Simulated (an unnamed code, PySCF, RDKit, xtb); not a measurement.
**C2HS+: from the formula to a structure**

Only the formula C2HS+ is given (charge +1). Aim: find the structure of lowest free energy at 600 K, then its properties.

Plan: many cheap relaxations first (GFN2-xTB), then density-functional screening, relaxation at B3LYP/6-31G*, vibrations and a final energy. The numbers are computed, not measured.

7 further runs of the same task are left out: 7 set aside as unsound or not needed.

### Step 1. Possible bonding patterns

A program enumerates the bonding patterns with one Lewis structure each (two rings at most, one unusual centre or charged pair), with their diastereomers. O–O, O–halogen and N–halogen bonds and N–N–N chains are not drawn. That gives 3 candidates.

| label | SMILES | spin |
| --- | --- | --- |
| c166 | [CH+]=C=S | singlet |
| c312 | [C+]#CS | singlet |
| c517 | [C+]#S#C | singlet |

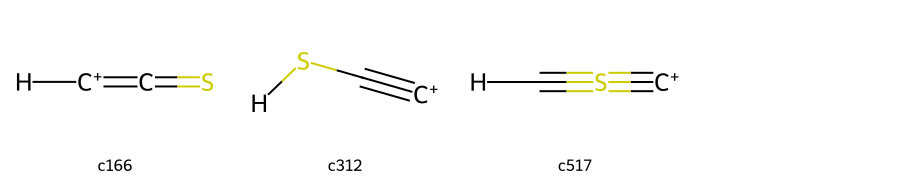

Structural formulas of the candidates.

Candidates are built by distance geometry, with a force field where one applies, in up to four conformers (letters a to d). 6 starts with atoms placed at random are added, to find patterns that the rules miss.

### Step 2. First filter: tight binding

All 9 starts are relaxed the same way. One of them, c258 (atoms placed at random), in full:

Input file start.xyz:

```xyz
4
c258
C     -1.411050     0.663730     1.047880
C     -0.359950     0.188490     1.765000
S     -1.333160     1.059370    -0.854280
H      0.447710     1.019570    -0.432710
```

Launch:

```console
$ xtb start.xyz --gfn 2 --opt --chrg 1
```

The program printed, shortened:

```text
* xtb version 6.7.1
[...]
          :  # basis functions                  19          :
[...]
          :  # electrons                        14          :
[...]
          :  Hamiltonian                  GFN2-xTB          :
[...]
          :  net charge                          1          :
          :  unpaired electrons                  0          :
[...]
   *** convergence criteria satisfied after 26 iterations ***
[...]
   *** GEOMETRY OPTIMIZATION CONVERGED AFTER 15 ITERATIONS ***
[...]
   *** convergence criteria satisfied after 3 iterations ***
[...]
         ::                     SUMMARY                     ::
         :::::::::::::::::::::::::::::::::::::::::::::::::::::
         :: total energy              -7.312842769007 Eh    ::
         :: gradient norm              0.000445139061 Eh/a0 ::
         :: HOMO-LUMO gap              0.800712517868 eV    ::
         ::.................................................::
         :: SCC energy                -7.437416384352 Eh    ::
         :: -> isotropic ES            0.139645322312 Eh    ::
         :: -> anisotropic ES         -0.006361683322 Eh    ::
         :: -> anisotropic XC          0.006647063777 Eh    ::
         :: -> dispersion             -0.001566736621 Eh    ::
         :: repulsion energy           0.124573615345 Eh    ::
         :: add. restraining           0.000000000000 Eh    ::
         :: total charge               1.000000000000 e     ::
         :::::::::::::::::::::::::::::::::::::::::::::::::::::
[...]
         7        2.0000           -0.6859487             -18.6656 (HOMO)
         8        0.0000           -0.6565230             -17.8649 (LUMO)
[...]
     #   Z          covCN         q      C6AA      α(0)
     1   6 C        1.957     0.047    29.873     8.826
     2   6 C        1.035     0.106    33.166     9.698
     3  16 S        1.949     0.613   118.546    18.325
     4   1 H        0.919     0.234     0.943     1.519
[...]
     #   Z sym  total        # sym  WBO       # sym  WBO       # sym  WBO
 ---------------------------------------------------------------------------
     1   6 C    3.905 --     2 C    2.543     3 S    1.356
     2   6 C    3.247 --     1 C    2.543     3 S    0.668
     3  16 S    2.927 --     1 C    1.356     4 H    0.903     2 C    0.668
     4   1 H    0.945 --     3 S    0.903
 ---------------------------------------------------------------------------
[...]
molecular dipole:
                 x           y           z       tot (Debye)
 q only:       -1.374       1.557      -0.614
   full:       -1.397       1.786      -0.431       5.867
molecular quadrupole (traceless):
[...]
          | TOTAL ENERGY               -7.312842769007 Eh   |
          | GRADIENT NORM               0.000445139061 Eh/α |
          | HOMO-LUMO GAP               0.800712517868 eV   |
           -------------------------------------------------
[...]
```

### Step 3. What the search left

9 of the 9 relaxations converged; 6 ended on a minimum already found. 3 distinct structures remain:

| label | start | SMILES after | spin | energy (kcal/mol) |
| --- | --- | --- | --- | --- |
| c166a | drawn | [CH+]=C=S | singlet | 0.0 |
| c740 | random and drawn | [C]1[CH][S]1 ‡ | singlet | 30.4 |
| c258 | random and drawn | [C+]#CS | singlet | 59.8 |

‡ marks the bonded skeleton alone, with all bonds drawn single: no Lewis structure was assigned that passes a check against the bond lengths.

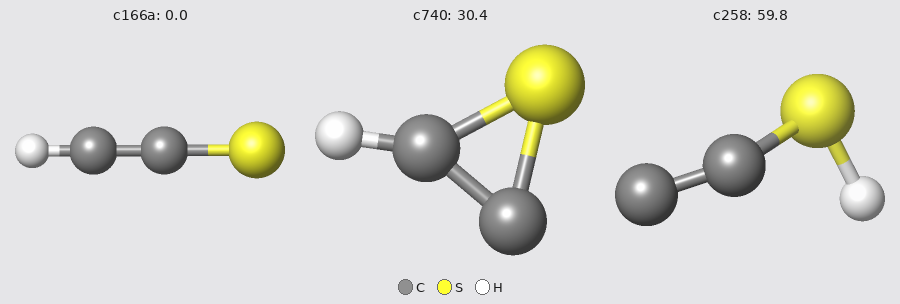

The 3 lowest minima that did not fall apart, with their GFN2-xTB energies in kcal/mol.

### Step 4. Second filter: single points

A choice of the minima (the low ones first, few conformers of a pattern, up to a cap) and the lowest that fell apart get a single point at r2SCAN-D4/def2-SVP on the tight-binding geometry, and one at HF/STO-3G for comparison. The lowest singlets are also tried as triplets at the same geometry (label ending in t). The first, c166a:

Input file input.yaml:

```yaml
crystal:
  periodic: [false, false, false]
  atoms:
    - {symbol: C, position_ang: [-2.480916, -0.475282, 1.001749]}
    - {symbol: C, position_ang: [-1.896970, -1.549871, 1.143423]}
    - {symbol: S, position_ang: [-1.132351, -2.951581, 1.330876]}
    - {symbol: H, position_ang: [-2.985762, 0.452245, 0.877314]}
basis:
  gaussian:
    orbitals: def2-SVP
total_charge: 1
hamiltonian:
  xc: r2scan
  dispersion: d4
scf:
  lower_state_search: off
```

Launch:

```console
$ dft run input.yaml --threads 1 --pin off --max-ram 2610MiB --events-out events.jsonl --progress --plain --runs-dir runs
```

The program printed, shortened:

```text
Warning: RAYON_NUM_THREADS=1 ignored (pool sized by the plan → 1); use --threads N
Functional definition: r2SCAN
  name "r2SCAN"
[...]
579 factors; their error is unknown
[...]
mean field -12905.37613884 eV, -474.2638255241 hartree, gradient 6.0e-6 eV, S^2 0.000000; 0 other end points of the search recorded, 0 dependent functions left out
reference -12905.37614425 eV, -474.2638257232 hartree; 14, 14 occupied and 37, 37 virtual orbitals, 579 factors
Total energy: -12905.38814942 eV, -474.2642669050 hartree
Checks for a lower state left out: stability, starts, cluster_reference, orbital_swaps, neighbouring_geometries, increment
```

It took 14 s on 1 thread of Intel Xeon at 2.50GHz (Skylake/Cascade Lake), shared host.

Relative energies in kcal/mol, each column from its lowest structure that stays in one piece:

| label | SMILES | spin | GFN2-xTB | HF/STO-3G | r2SCAN-D4/def2-SVP |
| --- | --- | --- | --- | --- | --- |
| c166at | [CH+]=C=S | triplet | – | – | 0.0 |
| c166a | [CH+]=C=S | singlet | 0.0 | 0.0 | 29.5 |
| c740 | [C]1[CH][S]1 ‡ | singlet | 30.4 | 24.9 | 43.4 |
| c740t | [C]1[CH][S]1 ‡ | triplet | – | – | 51.6 |
| c258t | [C+]#CS | triplet | – | – | 76.0 |
| c258 | [C+]#CS | singlet | 59.8 | 77.5 | 90.4 |

‡ marks the bonded skeleton alone, with all bonds drawn single: no Lewis structure was assigned that passes a check against the bond lengths.

### Step 5. Relaxing the best candidates

3 candidates are relaxed at B3LYP/6-31G* (chosen among the lowest in one piece, with other spins of them). The first, c166at:

Changes to input.yaml since step 4:

```diff
@@ -8,9 +8,6 @@
 basis:
-  gaussian:
-    orbitals: def2-SVP
+  gaussian: {orbitals: 6-31G_st_-spherical.json}
 total_charge: 1
-hamiltonian:
-  xc: r2scan
-  dispersion: d4
-scf:
-  lower_state_search: off
+magnetization: {spin_polarized: true, initial_magnetization: 2}
+hamiltonian: {xc: {name: B3LYP}}
+relax: {f_tol: 0.003}
```

The basis set 6-31G* is read from a file made from the Basis Set Exchange's data (not shown).

Launch:

```console
$ dft run input.yaml --threads 1 --pin off --max-ram 2610MiB --events-out events.jsonl --progress --plain --runs-dir runs
```

The program printed, shortened:

```text
Warning: RAYON_NUM_THREADS=1 ignored (pool sized by the plan → 1); use --threads N
[...]
Functional definition: B3LYP
  name "B3LYP"
[...]
527 factors; integrals over basis functions are off by at most 2.4e-4 eV
[...]
mean field -12913.53937660 eV, -474.5638189785 hartree, gradient 2.6e-5 eV, S^2 2.040619; 0 other end points of the search recorded, 0 dependent functions left out
[...]
reference -12913.53954822 eV, -474.5638252855 hartree; 15, 13 occupied and 33, 35 virtual orbitals, 527 factors
relax step   1: F+E_penalty+E_count = -12913.53937660 eV  Δ(F+E_penalty+E_count) = +0.000e0 eV  max|allowed force component| = 2.918e0 eV/Å  Δτ_max = 0.0000 Å  (29 SCF iters, accepted)
[...]
relax step   5: F+E_penalty+E_count = -12913.60023011 eV  Δ(F+E_penalty+E_count) = -1.246e-6 eV  max|allowed force component| = 3.113e-3 eV/Å  Δτ_max = 0.0001 Å  (21 SCF iters, accepted)
[...]
relax step   6: F+E_penalty+E_count = -12913.60023253 eV  Δ(F+E_penalty+E_count) = -2.427e-6 eV  max|allowed force component| = 4.829e-5 eV/Å  Δτ_max = 0.0006 Å  (22 SCF iters, accepted)
527 factors; integrals over basis functions are off by at most 2.6e-4 eV
[...]
mean field -12913.60023253 eV, -474.5660553930 hartree, gradient 2.3e-5 eV, S^2 2.045710; 1 other end points of the search recorded, 0 dependent functions left out
[...]
reference -12913.60040457 eV, -474.5660617151 hartree; 15, 13 occupied and 33, 35 virtual orbitals, 527 factors
Total energy: -12913.60040457 eV, -474.5660617151 hartree
Atom 0 at    -2.482683    -0.472304     1.000649 Å, force     0.000005    -0.000041    -0.000038 eV/Å
Atom 1 at    -1.882257    -1.575176     1.147446 Å, force     0.000048     0.000009     0.000036 eV/Å
Atom 2 at    -1.136065    -2.945727     1.329895 Å, force    -0.000037     0.000021    -0.000012 eV/Å
Atom 3 at    -2.994994     0.468719     0.875372 Å, force    -0.000016     0.000011     0.000014 eV/Å
Dipole moment:    -0.235770     0.433064    -0.057648 e Å
```

It took 34 s on 1 thread of Intel Xeon at 2.50GHz (Skylake/Cascade Lake), shared host.

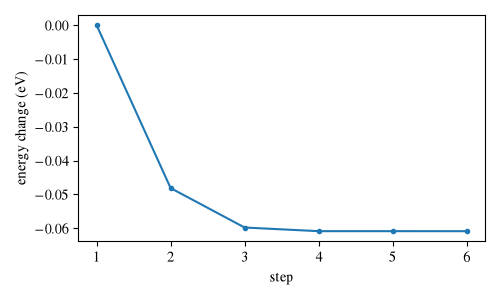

Energy along the run, all evaluated steps.

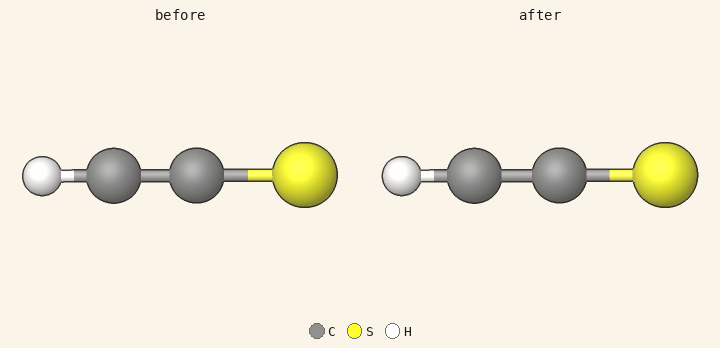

Before and after, at one scale.

After the run. Bond lengths: C1–C2 1.264 Å, C2–S3 1.571 Å, C1–H4 1.079 Å. Angles: C1–C2–S3 180.0°, C2–C1–H4 180.0°.

### Step 6. Ranking at B3LYP/6-31G*

| label | spin | r2SCAN-D4/def2-SVP (kcal/mol) | B3LYP/6-31G*, relaxed (kcal/mol) | time |
| --- | --- | --- | --- | --- |
| c166at | triplet | 0.0 | 0.0 | 34 s |
| c166a | singlet | 29.5 | 24.8 | 15 s |
| c740 | singlet | 43.4 | 38.2 | 22 s |

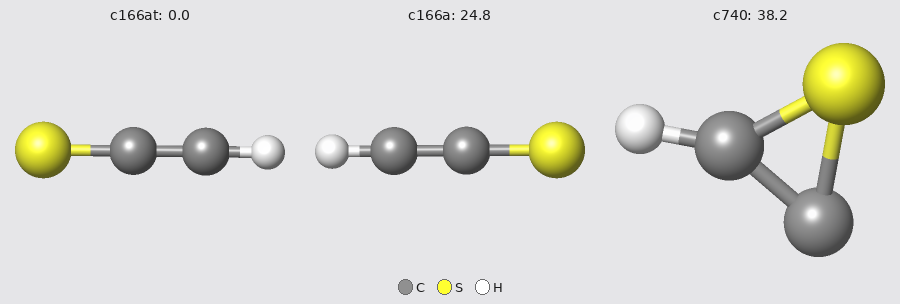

The relaxed structures, with energies at B3LYP/6-31G* in kcal/mol.

### Step 7. Vibrations and thermal terms

The lowest few in one piece go on as finalists. Harmonic vibrations at B3LYP/6-31G* test each finalist and give the zero-point energy and the thermal terms. The first, c166at:

Input file input.yaml:

```yaml
basis:
  gaussian:
    orbitals: 6-31G_st_-spherical.json
crystal:
  periodic: [false, false, false]
  atoms:
    - symbol: C
      position_ang: [0.000000, 0.000000, -0.755238]
    - symbol: C
      position_ang: [0.000000, 0.000000, 0.509035]
    - symbol: S
      position_ang: [0.000000, 0.000000, 2.080181]
    - symbol: H
      position_ang: [0.000000, 0.000000, -1.833979]
magnetization:
  spin_polarized: true
  initial_magnetization: 2
scf:
  lower_state_search: off
total_charge: 1
phonons: {}
hamiltonian:
  xc: {name: B3LYP}
```

The basis set 6-31G* is read from a file made from the Basis Set Exchange's data (not shown).

Launch:

```console
$ dft run input.yaml --threads 1 --pin off --max-ram 2610MiB --events-out events.jsonl --progress --plain --runs-dir runs
```

The program printed, shortened:

```text
Warning: RAYON_NUM_THREADS=1 ignored (pool sized by the plan → 1); use --threads N
[... 2 set-up lines as earlier in the session ...]
[...]
527 factors; integrals over basis functions are off by at most 4.0e-4 eV
[...]
mean field -12913.60023253 eV, -474.5660553930 hartree, gradient 4.7e-6 eV, S^2 2.045710; 0 other end points of the search recorded, 0 dependent functions left out
[...]
reference -12913.60040457 eV, -474.5660617151 hartree; 15, 13 occupied and 33, 35 virtual orbitals, 527 factors
[...]
527 factors; integrals over basis functions are off by at most 4.0e-4 eV
mean field -12913.60022119 eV, -474.5660549761 hartree, gradient 2.3e-6 eV, S^2 2.045711; 0 other end points of the search recorded, 0 dependent functions left out
[...]
reference -12913.60039322 eV, -474.5660612982 hartree; 15, 13 occupied and 33, 35 virtual orbitals, 527 factors
[...]
527 factors; integrals over basis functions are off by at most 4.0e-4 eV
[...]
527 factors; integrals over basis functions are off by at most 4.0e-4 eV
mean field -12913.60011424 eV, -474.5660510459 hartree, gradient 2.6e-6 eV, S^2 2.045709; 0 other end points of the search recorded, 0 dependent functions left out
[...]
reference -12913.60028633 eV, -474.5660573701 hartree; 15, 13 occupied and 33, 35 virtual orbitals, 527 factors
Total energy: -12913.60040457 eV, -474.5660617151 hartree
Atom 0 at     0.000000     0.000000    -0.755238 Å, force    -0.000000    -0.000000    -0.000016 eV/Å
Atom 1 at     0.000000     0.000000     0.509035 Å, force     0.000000     0.000000     0.000053 eV/Å
Atom 2 at     0.000000     0.000000     2.080181 Å, force    -0.000000     0.000000    -0.000029 eV/Å
Atom 3 at     0.000000     0.000000    -1.833979 Å, force    -0.000000     0.000000    -0.000009 eV/Å
Dipole moment:     0.000000    -0.000000    -0.496442 e Å
Vibrations: 336.19 336.19 586.42 586.42 882.28 1769.12 3368.13 cm⁻¹, zero-point energy 0.487552 eV
Checks for a lower state left out: stability, starts, cluster_reference, orbital_swaps, neighbouring_geometries, increment
```

Wall time 1.8 min (1 thread of Intel Xeon at 2.50GHz (Skylake/Cascade Lake), shared host).

### Step 8. Zero-point energy and free-energy terms

At 600 K and 1 atm, ideal gas, rigid rotor and harmonic oscillator:

| label | SMILES | spin | point group | lowest mode (cm⁻¹) | zero-point (kcal/mol) | G − E (kcal/mol) |
| --- | --- | --- | --- | --- | --- | --- |
| c166at | [CH+]=C=S | triplet | C∞v | 336 | 11.2 | -23.4 |
| c166a | [CH+]=C=S | singlet | C∞v | 263 | 11.4 | -22.2 |
| c740 | [C]1[CH][S]1 ‡ | singlet | Cs | 626 | 11.3 | -23.9 |

‡ marks the bonded skeleton alone, with all bonds drawn single: no Lewis structure was assigned that passes a check against the bond lengths.

### Step 9. Last filter: a higher level

Single points at CCSD(T)/def2-TZVPP on the refined geometries decide the order.

c166at, CCSD(T)/def2-TZVPP:

Input file input.yaml:

```yaml
basis:
  gaussian:
    orbitals: def2-TZVPP
crystal:
  periodic: [false, false, false]
  atoms:
    - {symbol: C, position_ang: [0.000000, 0.000000, -0.755238]}
    - {symbol: C, position_ang: [0.000000, 0.000000, 0.509035]}
    - {symbol: S, position_ang: [0.000000, 0.000000, 2.080181]}
    - {symbol: H, position_ang: [0.000000, 0.000000, -1.833979]}
total_charge: 1
magnetization:
  spin_polarized: true
  initial_magnetization: 2
correlation:
  method: ccsd_t
  frozen_orbitals: {C: 1, H: 0, S: 5}
scf:
  omitted_lower_state_checks: [cluster_reference]
```

Launch:

```console
$ dft run input.yaml --threads 1 --pin off --max-ram 2610MiB --events-out events.jsonl --progress --plain --runs-dir runs
```

The program printed, shortened:

```text
Warning: RAYON_NUM_THREADS=1 ignored (pool sized by the plan → 1); use --threads N
Functional definition: HF
  name "HF"
[...]
704 factors; integrals over basis functions are off by at most 1.2e-3 eV
[...]
mean field -12885.02044157 eV, -473.5157674473 hartree, gradient 3.4e-6 eV, S^2 2.359386; 0 other end points of the search recorded, 0 dependent functions left out
7 core orbitals not correlated: weight in the atoms' cores, before any rotation towards them, 1.000 or more for the frozen orbitals, at most 0.000 for the correlated occupied ones
reference -12885.02044157 eV, -473.5157674473 hartree; 8, 6 occupied and 103, 105 virtual orbitals, 704 factors
second order -10.26322467 eV of doubles, -0.00000000 eV of singles
cycle   1  -10.77985422 eV  change   -5.2e-1 eV  update   1.1e-1
[...]
cycle  13  -11.50587400 eV  change    3.0e-6 eV  update   4.5e-6
perturbative correction -0.65943232 eV, -0.0242336908 hartree
Total energy: -12897.18574790 eV, -473.9628342088 hartree
Checks for a lower state left out: cluster_reference
```

It took 33 s on 1 thread of Intel Xeon at 2.50GHz (Skylake/Cascade Lake), shared host; peak memory 0.7 GiB.

### Step 10. c166a at CCSD(T)/def2-TZVPP

Input file input.yaml:

```yaml
crystal:
  periodic: [false, false, false]
  atoms:
    - symbol: C
      position_ang: [0.000000, 0.000000, -0.755301]
    - symbol: C
      position_ang: [0.000000, 0.000000, 0.508384]
    - symbol: S
      position_ang: [0.000000, 0.000000, 2.081338]
    - symbol: H
      position_ang: [0.000000, 0.000000, -1.834421]
basis:
  gaussian:
    orbitals: def2-TZVPP
total_charge: 1
correlation:
  method: ccsd_t
  frozen_orbitals: {C: 1, H: 0, S: 5}
```

Launch:

```console
$ dft run input.yaml --threads 1 --pin off --max-ram 2610MiB --events-out events.jsonl --progress --plain --runs-dir runs
```

The program printed, shortened:

```text
Warning: RAYON_NUM_THREADS=1 ignored (pool sized by the plan → 1); use --threads N
[... 2 set-up lines as earlier in the session ...]
[...]
704 factors; integrals over basis functions are off by at most 1.2e-3 eV
[...]
mean field -12882.98741761 eV, -473.4410551945 hartree, gradient 2.7e-6 eV, S^2 0.000000; 2 other end points of the search recorded, 0 dependent functions left out; unrestricted orbitals would lower it
[...]
unrestricted determinant -12884.30044725 eV, -473.4893081439 hartree, S^2 1.2070
7 core orbitals not correlated: weight in the atoms' cores, before any rotation towards them, 1.000 or more for the frozen orbitals, at most 0.000 for the correlated occupied ones
reference -12882.98741761 eV, -473.4410551945 hartree; 7, 7 occupied and 104, 104 virtual orbitals, 704 factors
second order -11.76659402 eV of doubles, -0.00000000 eV of singles
cycle   1  -11.91192243 eV  change   -1.5e-1 eV  update   1.2e-1
[...]
cycle  14  -12.50517666 eV  change    8.0e-6 eV  update   4.8e-6
perturbative correction -0.81294005 eV, -0.0298749958 hartree
Total energy: -12896.30553432 eV, -473.9304869564 hartree
```

It took 61 s on 1 thread of Intel Xeon at 2.50GHz (Skylake/Cascade Lake), shared host.

The reference is strongly spin-contaminated for c166at (⟨S²⟩ 2.36), so the correlated energies there are unreliable.

For c166a, c740 the log finds that unrestricted Hartree-Fock orbitals lie lower, a sign to watch the closed-shell reference there.

### Step 11. Free energies and the winner

Energies in kcal/mol from c166at; G adds the thermal terms to the CCSD(T)/def2-TZVPP energy. The columns left of the relaxed level are at the tight-binding geometries.

| label | SMILES | spin | r2SCAN-D4/def2-SVP | B3LYP/6-31G* | HF/def2-TZVPP | MP2/def2-TZVPP | CCSD(T)/def2-TZVPP | G | share at equilibrium | T1 |
| --- | --- | --- | --- | --- | --- | --- | --- | --- | --- | --- |
| c166at | [CH+]=C=S | triplet | 0.0 | 0.0 | 0.0 | 0.0 | 0.0 | 0.0 | 100.0 % | 0.042 |
| c166a | [CH+]=C=S | singlet | 29.5 | 24.8 | 46.9 | 12.2 | 20.3 | 21.4 | < 0.1 % | 0.025 |
| c740 | [C]1[CH][S]1 ‡ | singlet | 43.4 | 38.2 | 53.3 | 15.2 | 27.0 | 26.4 | < 0.1 % | 0.017 |

‡ marks the bonded skeleton alone, with all bonds drawn single: no Lewis structure was assigned that passes a check against the bond lengths.

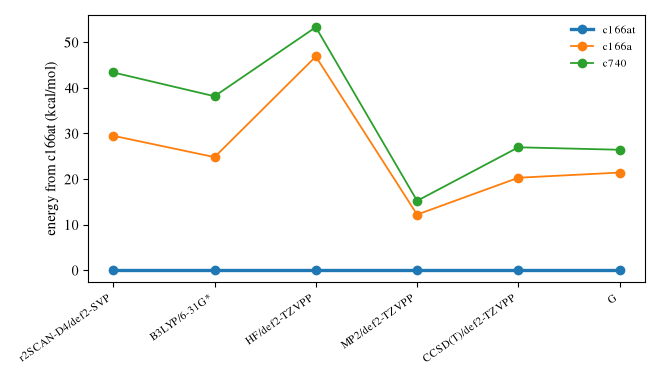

The finalists at each level, measured from c166at.

Lowest found: c166at, `[CH+]=C=S`, a triplet of point group C∞v. Bond lengths: C1–C2 1.264 Å, C2–S3 1.571 Å, C1–H4 1.079 Å. Angles: C1–C2–S3 180.0°, C2–C1–H4 180.0°.

```xyz
4

C     0.0000    0.0000   -0.7552
C     0.0000    0.0000    0.5090
S     0.0000    0.0000    2.0802
H     0.0000    0.0000   -1.8340
```

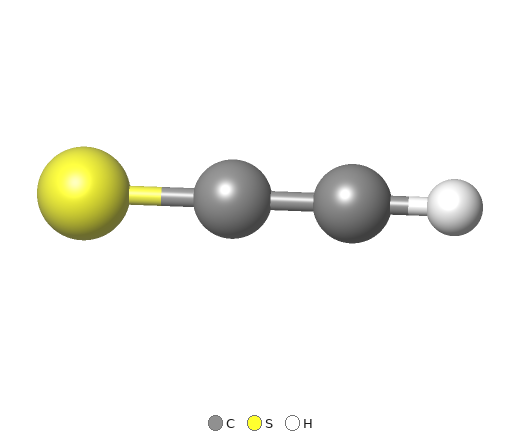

The lowest structure found, seen from a chosen angle (carbon grey, sulfur yellow, hydrogen white).

[end of part 1 of 2]
